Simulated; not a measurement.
# CH5AlBO (SMILES [BH+][O][AlH][CH3]) (charge +1): what the fields show

Input

```
crystal:
  periodic: [false, false, false]
  atoms:
    - {symbol: C, position_ang: [1.120990, -1.694825, -1.886152]}
    - {symbol: Al, position_ang: [-0.198142, -1.494199, -0.515882]}
    - {symbol: B, position_ang: [0.725061, 0.616861, 1.584629]}
    - {symbol: O, position_ang: [0.380268, -0.206834, 0.753704]}
    - {symbol: H, position_ang: [1.061868, 1.416733, 2.390058]}
    - {symbol: H, position_ang: [-1.593594, -1.969145, -0.001058]}
    - {symbol: H, position_ang: [1.302675, -0.742567, -2.412368]}
    - {symbol: H, position_ang: [0.803119, -2.437848, -2.634396]}
    - {symbol: H, position_ang: [2.086628, -2.027482, -1.469498]}
basis:
  gaussian:
    orbitals: def2-TZVPD
hamiltonian:
  xc: pbe0
total_charge: 1
output:
  forces: true
  orbitals: {seedname: orbitals}
```

Launched as:

```sh
dft run input.yaml --threads 2 --pin off --max-ram 4350MiB --events-out events.jsonl --progress --plain --runs-dir runs
```

Geometry: PBE0-D3(BJ)/def2-SVP.

Theory: isolated molecule in a Gaussian basis; Kohn-Sham density functional theory, functional PBE0.

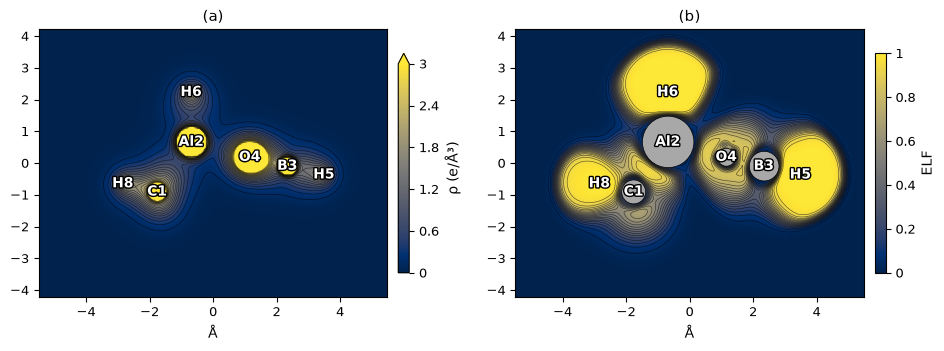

Figure 1. (a) electron density; (b) electron localisation function on the plane of atoms O4, Al2 and H6. Grey discs cover the atomic cores in the ELF map.

What do the fields say about this system?

Atoms in the plane: C, Al, B, O and H.
B–O (1.22 Å): the density is about 2.9 e/Å³ at the midpoint; the ELF peaks at about 0.85 between the atoms, as expected for a short, strongly polar bond.
Al–O (1.90 Å): ρ at the midpoint is about 0.52 e/Å³; the ELF peaks at about 0.90 in the valence shell of O, 0.6 Å from its nucleus, and is about 0.45 at the midpoint.
C–Al (1.91 Å): ρ is about 0.77 e/Å³ halfway; the ELF peaks at about 0.95 between the atoms (a polar covalent bond).
C–H (1.10 Å): the density is about 1.9 e/Å³ at the midpoint; the ELF climbs to about 1 towards the hydrogen, as it does in any bond to H; an ordinary covalent bond to hydrogen.
B–H (1.18 Å): ρ at the midpoint is about 1.4 e/Å³; the ELF climbs to about 1 towards the hydrogen; a covalent bond by its length.
The ELF also peaks beside O4, away from the bonds: lone-pair regions.

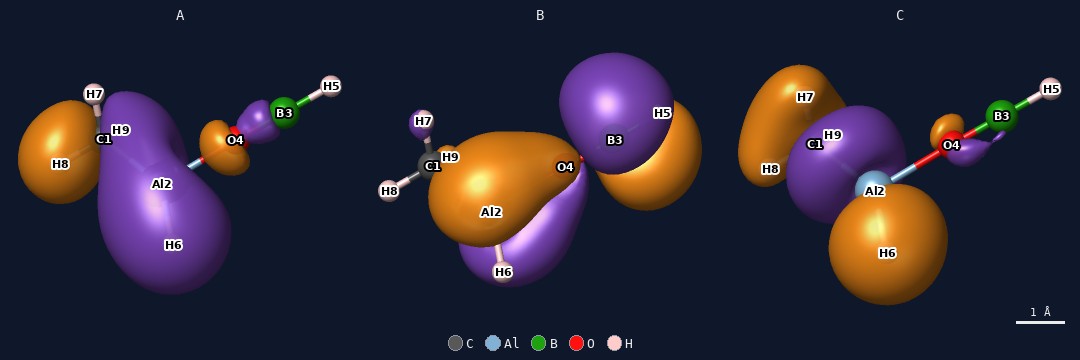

Figure 2. Three frontier orbitals at ±0.08 Å⁻³ᐟ² (orange and purple are the two phases), in no order.

Which picture is the HOMO−1, the HOMO and the LUMO?

A is the HOMO−1 (−15.07 eV). By Hirshfeld shares it lies mainly on Al2 (about 35 %), H6 (about 25 %), C1 (about 20 %) and H8 (about 10 %). C is the HOMO (−13.12 eV). It lies mainly on C1 (about 40 %), Al2 (about 25 %) and H6 (about 20 %). B is the LUMO (−6.48 eV). By Hirshfeld shares it lies mainly on B3 (about 50 %), Al2 (about 25 %), O4 (about 15 %) and H5 (about 10 %).

What is the HOMO–LUMO gap?

6.64 eV between the orbital energies.

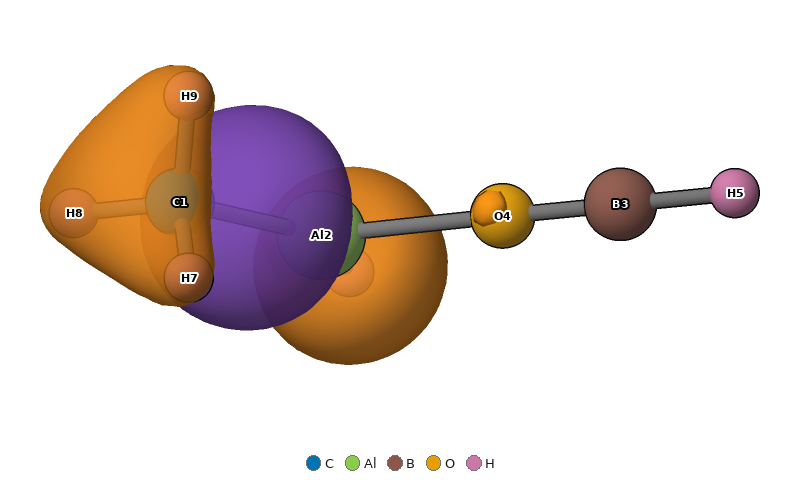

Figure 3. The HOMO at ±0.15 Å⁻³ᐟ² (orange and purple are the two phases), seen from one side.

Where does this orbital lie, and at what energy?

Its weight (Hirshfeld) is mainly on C1 (about 40 %), Al2 (about 25 %) and H6 (about 20 %). Its energy is −13.12 eV.

Cost: the run behind this (9 atoms in its input) took 2.8 s of wall time on 2 threads of Intel Xeon Platinum 8559C (Emerald Rapids). The host was shared, so the time is rough. The program was a development build.
